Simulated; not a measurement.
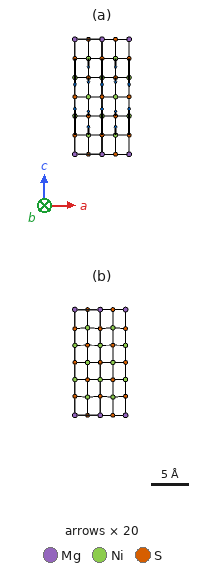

The structure of crystalline MgNi₅S₆ (a generated structure, set up in P4/mmm) (coarse preliminary run) before (top) and after (bottom) a relaxation, at one scale. The blue arrows give the displacements (the part carried along by the change of the cell is left out), magnified 20 times.

A ball-and-stick model of the cell of the calculation, repeated 2 × 1 × 1 with one cell outlined, seen along the b axis.

Computed with DFT PBE, scalar-relativistic, plane waves, PAW. (plane-wave cutoff 420 eV; k-point mesh 6 × 6 × 1; occupations gaussian; smearing width 0.1 eV; collinear spin; cell and atoms relaxed; force threshold 0.04 eV/Å; at most 70 steps)

### What changed between the two?

After 4 accepted moves (5 points after the start) the energy has fallen by 219 meV per atom. Largest force component: 0.65 eV/Å at the start, 0.024 eV/Å at the end. The pressure goes from −14.31 to 0.06 GPa. At 1 point the geometry stayed and the basis and grid were re-selected for the new cell (energy shift of 0.9 meV per atom at most each time). The largest moves relative to the cell, 0.19 Å, are those of S atoms. Largest moves by element: S 0.19 Å, Ni 0.08 Å. Mg stays in place. Cell: a = b 3.665 → 3.425 Å (−6.6 %), c 15.550 → 14.295 Å (−8.1 %). Volume −19.7 %. Among the contacts that change: Ni–S 2.592 → 2.259 Å, Ni–S 2.592 → 2.313 Å, Ni–S 2.592 → 2.355 Å, Ni–S 2.592 → 2.422 Å. Bond angles that change, for instance: Ni–S–Ni 180.0° → 174.5°, S–Ni–S 180.0° → 174.5°, S–Ni–S 180.0° → 174.5°. The space group stays P4/mmm (No. 123). The program noted that the starting moments weren't kept. The run may lie on a higher electronic state than the lowest, so the end point isn't shown to be the ground-state structure.

Timing: the PBE cell relaxation behind this (12 atoms in its input) took 14 min (wall time) on one thread of Arm Neoverse V1, with a peak memory of 0.73 GiB. Launch command: `dft run input.yaml --threads 1 --pin off --max-ram 2560MiB --backend cpu --events-out ev --progress --plain --runs-dir out`. The host was shared, so the time is rough. The program was a development build.
